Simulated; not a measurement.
# LiTaO2: magnetic states, part 2 of 2

The task, for LiTaO2: find which magnetic order is lowest.

DFT PBEsol, scalar-relativistic, plane waves, PAW for the base; runs at other levels say so in their headings and inputs. The steps go on from the part before. Steps at another level of theory say so in their titles or inputs.

## 4. Start: large parallel starting moments, with r2SCAN

Input file input.yaml:

```yaml
crystal:
  lattice:
    - [1.42053215, 0.8201446192, 5.3569377334]
    - [-1.42053215, 0.8201446192, 5.3569377334]
    - [0.0, -1.6402892384, 5.3569377334]
  atoms:
    - { symbol: Li, position: [0.0, 0.0, 0.0] }
    - { symbol: Ta, position: [0.5, 0.5, 0.5], spin: 2.5 }
    - { symbol: O, position: [0.2536376216, 0.2536376216, 0.2536376216] }
    - { symbol: O, position: [0.7463623784, 0.7463623784, 0.7463623784] }
basis:
  ecutwfc: 500
kpoints:
  mp_grid: { grid: [18, 18, 18] }
hamiltonian:
  xc: r2scan
scf:
  occupations: { method: gaussian, width: 0.1 }
  lower_state_search: "off"
output:
  forces: true
  stress: true
  eigenvalues: true
  populations: true
  write_density: true
  write_potential: true
  elf: true
  volumetric_format: npy
magnetization:
  spin_polarized: true
```

On the command line:

```sh
$ dft run input.yaml --threads 1 --pin off --max-ram 2560MiB --backend cpu --events-out ev --progress --plain --runs-dir out
```

Output:

```text
Warning: RAYON_NUM_THREADS=1 ignored (pool sized by the plan → 1); use --threads N
basis.fft_grid_basis auto: the FFT boxes are laid along the combinations [[1, -1, 0], [0, 1, 0], [0, -1, 1]] of the cell's own vectors, 2.841, 5.602 and 2.841 Å long. The dense box has 24×45×24 points. Along the cell's own vectors, as sized, it would have 45×45×45, 3.52 times as many. Of the 12 symmetry operations that the crystal satisfies within crystal.symmetry.tolerance (time reversal apart; of a slab, those that keep its plane) the dense box along the cell's own vectors carries 12, and the one as laid loses 8 of those. basis.fft_grid_basis: typed keeps the cell's own vectors: state it where this run's energies or levels are differenced outside the engine with another run's, or held beside a run that keeps those vectors. Those combinations have planes normal to reciprocal vector 3, as the cell's own vectors have. Each planar average written beside output.write_density, output.write_potential has a row for each plane of the box: 24. The volumetric files lie along those combinations, not along the cell's own vectors: a cube or XSF file states them, and fields.json those of NumPy files.
Engine: dft, aarch64-unknown-linux-gnu
Pseudopotentials: kind: paw
Pseudopotential: Li, paw, valence charge 3, recommended cutoff 500 eV (meta_gga), Li.paw
Pseudopotential: Ta, paw, valence charge 13, recommended cutoff 500 eV (meta_gga), Ta.paw
Pseudopotential: O, paw, valence charge 6, recommended cutoff 500 eV (meta_gga), O.paw
Functional definition: r2SCAN
  parameter k0 = 0.174
  parameter k1 = 0.065
  parameter a1 = 4.9479
  exchange = r2scan_x(k0 = k0, k1 = k1, a1 = a1)
  correlation = r2scan_c
Crystal: 4 atoms, lattice volume = 37.446 Å³
Basis set: ecut = 500 eV, 961 PW (Γ), FFT grids on a1−a2, a2, −a2+a3, exchange–correlation on 96×180×96 points (64 copies of the dense FFT grid, shifted against one another)
Bands: 20, of which v1, the nominal top of the filled ones, is band 14 counted from 1 (13 counted from 0)
Symmetry: 12 space group operations
Space group: R-3m (ITA 166), of the structure as read, at distance tolerance 3.3e-5 Å
Magnetic group: BNS 166.97 (UNI 1327), of the structure as read, at distance tolerance 3.3e-5 Å
k-points: 580 of 5832
Non-local potential: Li, projectors of the file, l = 0: 3, l = 1: 2, l = 2: 1
Non-local potential: Ta, projectors of the file, l = 0: 3, l = 1: 2, l = 2: 2, l = 3: 1
Non-local potential: O, projectors of the file, l = 0: 2, l = 1: 2, l = 2: 1
PAW form: soft (Blöchl's): semilocal exchange-correlation on the pseudo side does not see the compensation charge
PAW frozen core: Ta, regenerated for the run's functional (the file was generated under x = pbe(κ = 0.804, μ = 0.2195149727645171), c = pbe(β = 0.06672455060314922))
PAW frozen core: O, regenerated for the run's functional (the file was generated under x = pbe(κ = 0.804, μ = 0.2195149727645171), c = pbe(β = 0.06672455060314922))
PAW one-centre angular grid: Li, 302 points (default); XC on 327 of its mesh's 2665 points in the sphere
PAW one-centre angular grid: Ta, 590 points (default); XC on 160 Gauss nodes
PAW one-centre angular grid: O, 302 points (default); XC on 160 Gauss nodes
Initial density: superposition of atomic densities (chi_scale 0.1, normalization cell, long waves kept (reshape's long-wave potential 0.18 eV rms))
Starting moments: Σ|m| = 2.5 μB on 1 of 4 sites
Initial wavefunctions: pseudopotential atomic-orbital guess
Functional: x = r2scan, c = r2scan; τ floored in thin density (d = 2e-4 eV/Å³)
SCF iter   1: F=-11288.438813 eV  HF=-11289.782752 eV  |F-HF|=1.34e0  |Δ(HF+E_count)|=         —  Δρ=9.32e-2 (↑5.64e-2 ↓9.32e-2)  dr2=3.17e0  dr2_τ=1.77e-1  dr2_m=1.56e0  M=0.644 μB ∫|m|=0.721 μB  β_m=0.30  ethr=3.10e-3  ⟨swp⟩=5.7  Hψ=121567  notcnv=0
preconditioner: auto → Kerker (q_TF=auto, 2.599 Å⁻¹)  [metal: Δε(μ)=0.006 eV  Ē_g=13.795 eV  σ=0.100 eV  W_gap=0.03  n_scr=10 (ndim 8)  ℏωp=25.7 eV  f_vac=0.000  D(μ)=1.04/eV (n_scr^D=2)]
spin=Collinear: Kerker preconditioning applied to the charge; magnetization (m = ρ↑ − ρ↓) channel mixes plain (no charge-response kernel on spin).
SCF iter   2: F=-11289.942025 eV  HF=-11290.159821 eV  |F-HF|=2.18e-1  |Δ(HF+E_count)|=   3.77e-1  Δρ=6.49e-2 (↑4.08e-2 ↓6.49e-2)  dr2=1.22e0  dr2_τ=2.17e-2  dr2_m=8.46e-1  M=0.533 μB ∫|m|=0.600 μB  β_m=0.30  ethr=3.10e-3  ⟨swp⟩=2.0  Hψ=42552  notcnv=0  defer=1304  κ⁻¹=1.0e0(r=1)
SCF iter   3: F=-11290.442746 eV  HF=-11290.388036 eV  |F-HF|=5.47e-2  |Δ(HF+E_count)|=   2.28e-1  Δρ=4.45e-2 (↑3.37e-2 ↓4.45e-2)  dr2=4.38e-1  dr2_τ=1.10e-2  dr2_m=4.88e-1  M=0.403 μB ∫|m|=0.465 μB  β_m=0.30  ethr=3.10e-3  ⟨swp⟩=2.0  Hψ=31803  notcnv=0  defer=1304  κ⁻¹=3.3e-2(r=2)
SCF iter   4: F=-11290.654828 eV  HF=-11290.486582 eV  |F-HF|=1.68e-1  |Δ(HF+E_count)|=   9.85e-2  Δρ=3.24e-2 (↑3.24e-2 ↓2.70e-2)  dr2=5.39e-2  dr2_τ=8.42e-3  dr2_m=2.91e-1  M=0.269 μB ∫|m|=0.338 μB  β_m=0.30  ethr=1.57e-3  ⟨swp⟩=3.0  Hψ=54242  notcnv=0  defer=1392  κ⁻¹=1.0e-3(r=3)
SCF iter   5: F=-11290.675000 eV  HF=-11290.586427 eV  |F-HF|=8.86e-2  |Δ(HF+E_count)|=   9.98e-2  Δρ=2.22e-2 (↑2.22e-2 ↓2.22e-2)  dr2=3.00e-2  dr2_τ=2.83e-3  dr2_m=1.63e-1  M=0.201 μB ∫|m|=0.269 μB  β_m=0.30  ethr=1.92e-4  ⟨swp⟩=2.0  Hψ=40875  notcnv=0  defer=1392  κ⁻¹=2.0e-4(r=4)
SCF iter   6: F=-11290.699782 eV  HF=-11290.636768 eV  |F-HF|=6.30e-2  |Δ(HF+E_count)|=   5.03e-2  Δρ=1.72e-2 (↑1.58e-2 ↓1.72e-2)  dr2=6.72e-3  dr2_τ=1.20e-3  dr2_m=9.23e-2  M=0.150 μB ∫|m|=0.214 μB  β_m=0.30  ethr=1.07e-4  ⟨swp⟩=2.3  Hψ=41144  notcnv=0  defer=1392  κ⁻¹=1.1e-4(r=5)
SCF iter   7: F=-11290.709918 eV  HF=-11290.669737 eV  |F-HF|=4.02e-2  |Δ(HF+E_count)|=   3.30e-2  Δρ=1.27e-2 (↑1.20e-2 ↓1.27e-2)  dr2=1.77e-3  dr2_τ=5.69e-4  dr2_m=5.20e-2  M=0.118 μB ∫|m|=0.172 μB  β_m=0.30  ethr=2.40e-5  ⟨swp⟩=1.6  Hψ=28287  notcnv=0  defer=1392  κ⁻¹=1.6e-5(r=6)
SCF iter   8: F=-11290.715005 eV  HF=-11290.690693 eV  |F-HF|=2.43e-2  |Δ(HF+E_count)|=   2.10e-2  Δρ=9.35e-3 (↑9.35e-3 ↓9.23e-3)  dr2=1.76e-4  dr2_τ=3.04e-4  dr2_m=2.96e-2  M=0.092 μB ∫|m|=0.138 μB  β_m=0.39  ethr=6.33e-6  ⟨swp⟩=2.9  Hψ=47349  notcnv=0  defer=1392
Mixer restart at iter 8: flushing history
spin-set hold released at iteration 8 (site moments contracting): the magnetisation degrees of freedom join the quasi-Newton model from the next iteration; the mixer history was flushed
SCF iter   9: F=-11290.718742 eV  HF=-11290.706622 eV  |F-HF|=1.21e-2  |Δ(HF+E_count)|=   1.59e-2  Δρ=6.41e-3 (↑6.41e-3 ↓6.37e-3)  dr2=4.69e-5  dr2_τ=1.54e-4  dr2_m=1.40e-2  M=0.066 μB ∫|m|=0.103 μB  β_m=0.46  ethr=6.27e-7  ⟨swp⟩=2.1  Hψ=44346  notcnv=0  defer=1391  κ⁻¹=1.0e0(r=1)
SCF iter  10: F=-11290.722967 eV  HF=-11290.722312 eV  |F-HF|=6.55e-4  |Δ(HF+E_count)|=   1.57e-2  Δρ=9.17e-4 (↑8.20e-4 ↓9.17e-4)  dr2=1.46e-5  dr2_τ=6.65e-6  dr2_m=2.55e-4  M=0.012 μB ∫|m|=0.024 μB  β_m=1.20  ethr=1.67e-7  ⟨swp⟩=3.1  Hψ=47646  notcnv=0  defer=1390  κ⁻¹=3.0e-3(r=2)
SCF iter  11: F=-11290.723202 eV  HF=-11290.723061 eV  |F-HF|=1.41e-4  |Δ(HF+E_count)|=   7.49e-4  Δρ=2.17e-4 (↑2.17e-4 ↓2.17e-4)  dr2=2.56e-6  dr2_τ=2.32e-6  dr2_m=1.56e-5  M=0.003 μB ∫|m|=0.007 μB  β_m=0.37  ethr=5.20e-8  ⟨swp⟩=3.0  Hψ=47268  notcnv=0  defer=1390  κ⁻¹=2.1e-3(r=3)
SCF iter  12: F=-11290.723221 eV  HF=-11290.723162 eV  |F-HF|=5.89e-5  |Δ(HF+E_count)|=   1.01e-4  Δρ=5.29e-5 (↑5.29e-5 ↓3.90e-5)  dr2=1.50e-6  dr2_τ=2.93e-8  dr2_m=4.65e-7  M=0.000 μB ∫|m|=0.003 μB  β_m=0.35  ethr=9.14e-9  ⟨swp⟩=2.5  Hψ=41551  notcnv=0  defer=1390  κ⁻¹=1.2e-4(r=4)
SCF iter  13: F=-11290.723224 eV  HF=-11290.723200 eV  |F-HF|=2.47e-5  |Δ(HF+E_count)|=   3.73e-5  Δρ=3.78e-5 (↑3.78e-5 ↓2.75e-5)  dr2=9.65e-7  dr2_τ=1.61e-8  dr2_m=2.11e-7  M=0.000 μB ∫|m|=0.002 μB  β_m=0.56  ethr=5.35e-9  ⟨swp⟩=2.0  Hψ=35604  notcnv=0  defer=1390  κ⁻¹=9.0e-6(r=5)
SCF iter  14: F=-11290.723227 eV  HF=-11290.723227 eV  |F-HF|=2.03e-7  |Δ(HF+E_count)|=   2.71e-5  Δρ=2.05e-5 (↑1.85e-5 ↓2.05e-5)  dr2=1.84e-7  dr2_τ=4.35e-9  dr2_m=1.10e-7  M=-0.000 μB ∫|m|=0.000 μB  β_m=0.37  ethr=3.45e-9  ⟨swp⟩=3.2  Hψ=44381  notcnv=0  defer=1390  κ⁻¹=7.9e-7(r=6)
SCF iter  15: F=-11290.723227 eV  HF=-11290.723226 eV  |F-HF|=9.39e-7  |Δ(HF+E_count)|=   6.93e-7  Δρ=7.30e-6 (↑6.68e-6 ↓7.30e-6)  dr2=2.13e-8  dr2_τ=8.37e-10  dr2_m=1.42e-8  M=-0.000 μB ∫|m|=0.000 μB  β_m=0.45  ethr=3.57e-10  ⟨swp⟩=14.5  Hψ=164318  notcnv=0  κ⁻¹=8.4e-8(r=7)
SCF iter  16: F=-11290.723227 eV  HF=-11290.723226 eV  |F-HF|=4.95e-7  |Δ(HF+E_count)|=   4.90e-7  Δρ=4.91e-6 (↑4.91e-6 ↓4.58e-6)  dr2=8.26e-9  dr2_τ=3.16e-10  dr2_m=6.80e-9  M=-0.000 μB ∫|m|=0.000 μB  β_m=0.30  ethr=7.61e-11  ⟨swp⟩=7.9  Hψ=116923  notcnv=0  κ⁻¹=6.0e-8(r=8)
iter 17 did not close the SCF: its close was put off for a magnetic moment that had not settled (scf_convergence_deferred on its scf_iter line)
SCF iter  17: F=-11290.723227 eV  HF=-11290.723227 eV  |F-HF|=7.02e-8  |Δ(HF+E_count)|=   4.68e-7  Δρ=2.04e-6 (↑1.84e-6 ↓2.04e-6)  dr2=1.53e-9  dr2_τ=4.52e-11  dr2_m=1.05e-9  M=0.000 μB ∫|m|=0.000 μB  β_m=0.30  ethr=2.95e-11  ⟨swp⟩=9.6  Hψ=146722  notcnv=0  κ⁻¹=1.8e-8(r=8)
iter 18 did not close the SCF: its close was put off for a magnetic moment that had not settled (scf_convergence_deferred on its scf_iter line)
SCF iter  18: F=-11290.723227 eV  HF=-11290.723227 eV  |F-HF|=1.53e-8  |Δ(HF+E_count)|=   6.05e-8  Δρ=1.27e-6 (↑1.18e-6 ↓1.27e-6)  dr2=6.71e-10  dr2_τ=1.42e-11  dr2_m=4.36e-10  M=0.000 μB ∫|m|=0.000 μB  β_m=1.20  ethr=5.47e-12  ⟨swp⟩=5.2  Hψ=117377  notcnv=0  κ⁻¹=5.8e-7(r=8)
SCF iter  19: F=-11290.723227 eV  HF=-11290.723227 eV  |F-HF|=4.91e-11  |Δ(HF+E_count)|=   1.72e-8  Δρ=3.25e-7 (↑3.25e-7 ↓2.14e-7)  dr2=1.87e-10  dr2_τ=1.64e-12  dr2_m=5.46e-12  M=0.000 μB ∫|m|=0.000 μB  ethr=2.40e-12  ⟨swp⟩=5.0  Hψ=118805  notcnv=0
WARN: the starting moments were not kept: the SCF closed with an absolute magnetisation of 4.8e-6 μB, where they sum to 2.5 μB in size (1 site). That is at most 0.1 of that sum. Measured as dr2_m measures the in/out step, that magnetisation stands 5.9e-12 eV from none, at or under the dr2_threshold of 1.0e-7 eV: it is no larger than a step whose dr2_m would equal this threshold. The system may hold no moment; this SCF shows only that its start led to no more than that. To try another start: raise the starting moments (crystal.atoms[].spin, magnetization.per_species, magnetization.initial_magnetization, or on a non-collinear deck that types none of these the spinor_matrix: blocks that start its atoms; where the total moment is fixed, keep their sum and leave initial_magnetization as it is; typed ones take the place of any that the run laid by itself, positive ones on a crystal's lanthanoids without a Hubbard term where scf.initial_density.shell_occupations: [] is typed) or, if the notice of its spin-set hold's release reads "site moments contracting" or "site moments show no strong build", lengthen the hold (scf.mixing.spin_hold: { on: { confirm: 4 } }). Each may lead to a state that holds a moment. A second SCF, from the converged charge density, with the starting moments and any scf.initial_density.shell_occupations laid on it anew, would have followed, and was not run: the deck does not ask for one (magnetization.retry_lost_moments is false, the default). To let it run, set magnetization.retry_lost_moments: true and run the deck again, where that key's refused combinations let it; where memory then withholds it, that run's warning says so.
SCF 1 converged in 19 iterations: F = -11290.723227 eV  dr2 = 1.87e-10
this state was not tested for a lower state beside it, because the mixer in use, unlike msr1, does not test its closes by its own steps (another_mixer; see scf.mixing.algorithm and scf.lower_state_search)
SCF converged after 19 iterations
Magnetization: 0.0000 μB (14.0000 up, 14.0000 down)
Absolute magnetization: 0.0000 μB (∫|ρ↑−ρ↓|, with the PAW one-centre terms)
Spin contamination: 0.0000 ħ² per cell (⟨S²⟩ above its minimum at these occupations)
Per-site moments (μB) at R_I (Å): [(-6.734886417741096e-8, 0.858449380407992), (1.2134834737252924e-7, 0.8889444120739504), (1.0322869538450033e-6, 0.8584493804079922), (1.0322869539743058e-6, 0.858449380407992)]
Free energy (F): -11290.723227 eV
Harris-Foulkes:  -11290.723227 eV  (|F-HF|=4.91e-11)
Internal energy: -11290.720621 eV  (E = F + TS)
E sigma→0 (E₀):  -11290.721924 eV
Entropy (-TS):   -0.002606 eV (-0.651 meV/atom)
Fermi energy:    14.301223 eV
--- Per-component energies (eV) ---
  E_band       = -216.721110
  E_kinetic    = 748.430875
  E_local      = -1442.619057  (includes V_loc(G=0)·N_el)
  E_nonlocal   = 77.038421
  E_hartree    = 518.998783
  E_xc         = -364.454671
  E_vxc        = -452.128194  (∫ρ·V_xc dr)
  E_paw        = -8765.539278  (= ΣΔE_a)
  E_vpaw       = -211.260670  (= ΣTr[D̂ρ^β])
  E_aug_tail   = 0.001954  (compensation charges beyond the density's cutoff)
  E_vtau       = 25.817660  (kinetic-family band-sum trace: ∫τ·v_τ [+ j·A + Jᵃ·Aᵃ] dr)
  E_ewald      = -2061.757484
  E_core_change = -0.820162  (= ΣΔE_core)
  E_smearing   = -0.002606  (= −TS)
  E_closure    = 0.000000  (closes the sum)
  Σ components = -11290.723227   (vs F -11290.723227, Δ=0.00e0)
--- Forces (eV/Å), atoms counted from 1 ---
  atom   1  Li     0.00000000    -0.00000000     0.00000000
  atom   2  Ta     0.00000000     0.00000000     0.00000000
  atom   3  O      0.00000000     0.00000000     0.13873168
  atom   4  O     -0.00000000    -0.00000000    -0.13873168
  max |Σ_I F_I| component: 2.31e-31 eV/Å
--- Stress (GPa, compression-positive) ---
        1.766446      -0.000000      -0.000000
       -0.000000       1.766446       0.000000
       -0.000000       0.000000       2.155680
  P = ⅓ Tr σ = 1.8962 GPa (18.962 kbar)
--- Band table (eV; the first three rows and the last of 1160) ---
  k-point 0 ↑: bands = ["-56.5142", "-32.8786", "-22.5864", "-21.8376", "-21.8376", "-7.8194", "-6.4659", "5.1505", "8.7105", "8.7105", "9.6872", "10.5731", "10.5731", "13.1222", "14.9966", "14.9966", "17.7647", "18.9967", "18.9967", "20.9005"]
  k-point 1 ↑: bands = ["-56.5104", "-32.8777", "-22.5764", "-21.8849", "-21.8472", "-7.7734", "-6.4747", "5.2398", "8.5207", "8.7301", "9.7823", "10.3695", "10.5184", "13.1784", "14.8907", "15.0898", "17.9323", "18.8541", "19.0302", "21.3024"]
  k-point 2 ↑: bands = ["-56.4997", "-32.8748", "-22.5477", "-22.0191", "-21.8749", "-7.6426", "-6.4995", "5.4917", "8.1479", "8.7747", "9.8119", "9.8908", "10.3791", "13.3148", "14.6551", "15.3619", "18.2922", "18.7849", "19.1245", "22.1835"]
  k-point 579 ↓: bands = ["-56.5142", "-32.8789", "-22.5861", "-21.8376", "-21.8376", "-7.6468", "-6.6891", "5.9512", "8.1598", "8.7621", "8.7621", "10.4901", "10.4901", "13.8544", "15.0472", "15.0472", "18.0933", "18.9232", "18.9232", "21.2563"]
--- Löwdin populations: 4 sites ---
  site symbol       q [e]    m [muB]
     0     Li      2.2684    -0.0000
     1     Ta     11.9612     0.0000
     2      O      6.8134     0.0000
     3      O      6.8134     0.0000
  spilling = 0.005130 (of n_electrons = 28.000000)
```

It took 4.7 min on 1 thread of Arm Neoverse V1, shared host; peak memory 1.1 GiB.

Site by site:

| atom | Löwdin electrons |
| --- | --- |
| Li1 | 2.27 |
| Ta2 | 11.96 |
| O3 | 6.81 |
| O4 | 6.81 |

The maps below are laid out on this run's own conventional cell (a, b, c = 2.841, 2.841, 16.071 Å).

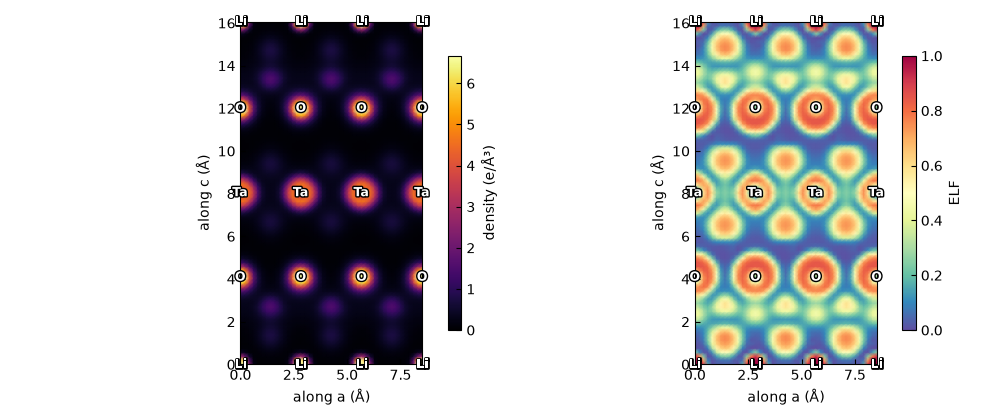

Density (left) and ELF (right) in a lattice plane of the grid's cell (edges 2.84 and 16.07 Å, at 0.000 of the third edge), which holds Li and Ta and O. Only atoms in the plane are labelled; the density scale stops at 6.67 e/Å³. Both are smooth fields of the valence electrons: close to the nuclei they are not physical.

Outside the cores ELF peaks at 0.85 in the shell around O, 0.6 Å from O; 0.85 beside O, off the lines to its neighbours, 0.6 Å from O; 0.45 between the atoms, 1.7 Å from Ta.

Read-out: -2822.6805 eV/atom at zero smearing, pressure 1.90 GPa, largest force 0.139 eV/Å and no gap on the mesh. The moments have vanished. The log warns that the starting moments were lost; that the state wasn't tested for a lower one.

## 5. Which state is lowest with r2SCAN

All runs keep the base geometry. Energies are extrapolated to zero smearing. Site moments are spin moments in atom-centred spheres that scale with the neighbour distance.

| start | ends | energy above the lowest (meV/atom) | site moments (μB) | gap on the mesh (eV) | pressure (GPa) | CPU time |
| --- | --- | --- | --- | --- | --- | --- |
| no spin | non-magnetic (imposed) | 0.00 | none | metal | 1.9 | 50 s |
| large parallel starting moments | non-magnetic | 0.00 | none over 0.05 | metal | 1.9 | 4.7 min |

## 6. Results

What follows sums up all 2 parts.

| quantity | value |
| --- | --- |
| large parallel starting moments with U = 6 eV | pressure 3.5 GPa, no gap on the mesh, moments lost |
| magnetic state with r2SCAN | non-magnetic from all starts in the table |

What this shows: All starts in the table with r2SCAN end without moments: as far as tried, the cell is non-magnetic at this level. Spin-orbit coupling is left out for Ta.
